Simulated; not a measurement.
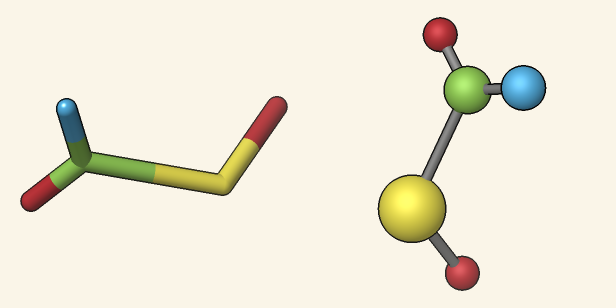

Two views of one molecule. Colours: oxygen blue, carbon green, indium yellow, hydrogen red.

Charge 0, doublet. Computed geometry: PBE0-D4/def2-TZVP optimisation. No frequency run is at hand to confirm it as a minimum.

Describe the molecule.

The molecule is CH₂InO. SMILES: `O=[CH][InH]`. This geometry has C1 symmetry. It is an open-shell species. Coordination: 1 C trigonal planar; 1 In bent.

The PBE0-D4/def2-TZVP relaxation behind this (5 atoms in its input) took 81 s (wall time) on 2 threads of Arm Neoverse V1. The host was shared, so the time is rough. The program was a development build.
